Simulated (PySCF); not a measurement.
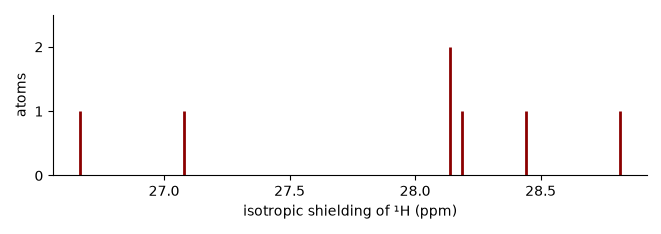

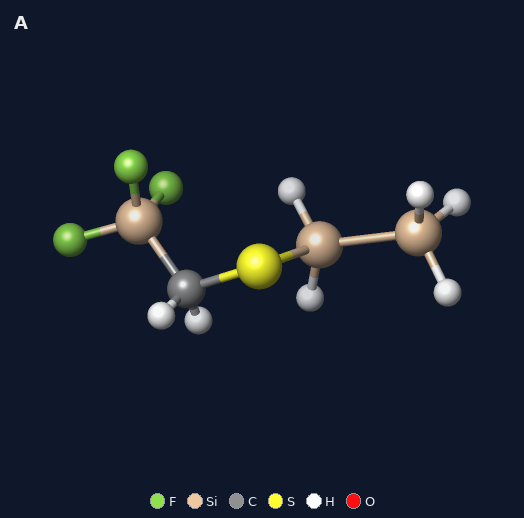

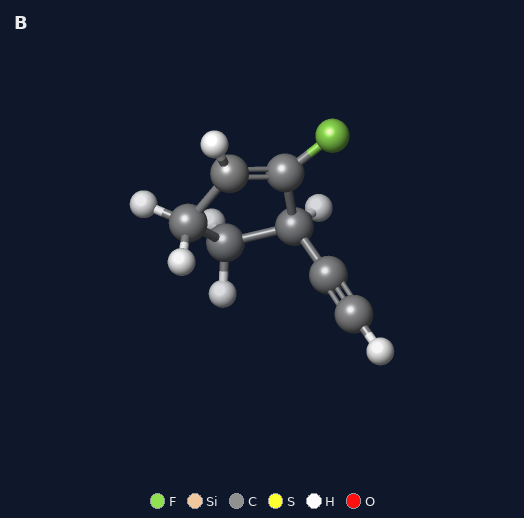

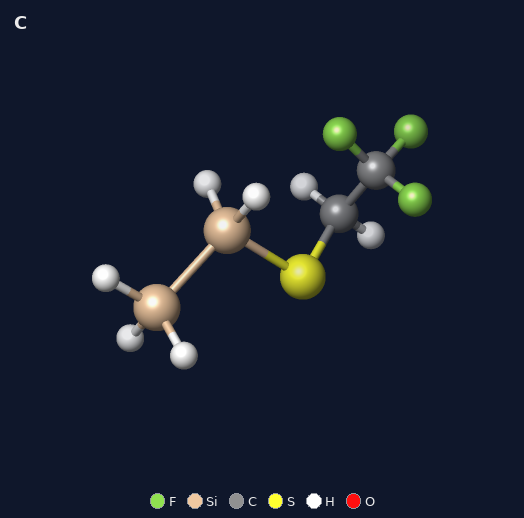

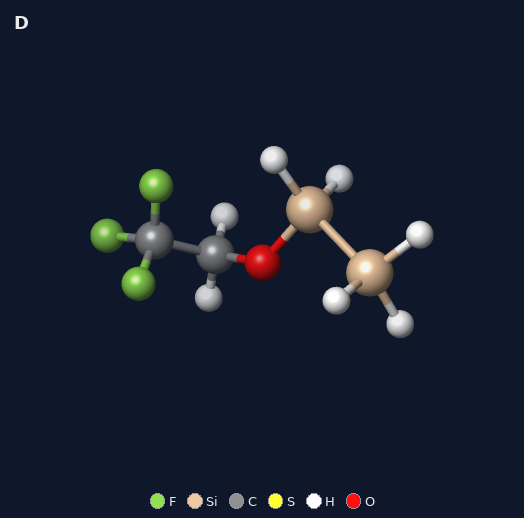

The sticks are computed shieldings of one of the molecules, for one fixed geometry (GFN2-xTB) with near-equal lines merged to their mean. Low shielding means a high chemical shift. Method: GIAO PBE0/pcSseg-1 NMR shielding, non-relativistic, gas phase (PySCF 2.14.0).

Which molecule gives this pattern?

Answer. C, `FC(F)(F)CS[SiH2][SiH3]`. Its 7 H atoms give lines at 26.67, 27.08, 28.14 (2 atoms), 28.19, 28.44, 28.82 ppm.

The geometry is semi-empirical. Around Si such bond lengths and angles can be off by a tenth of an ångström or more and by several degrees, and values that hang on the shape move with them.

Run times: 4 timed runs behind this (PBE0/pcSseg-1 NMR shielding; inputs of 15 atoms) took 34 to 57 s of wall time each, on one thread of Arm Neoverse N1. The hosts were shared with other jobs, which can slow a run.
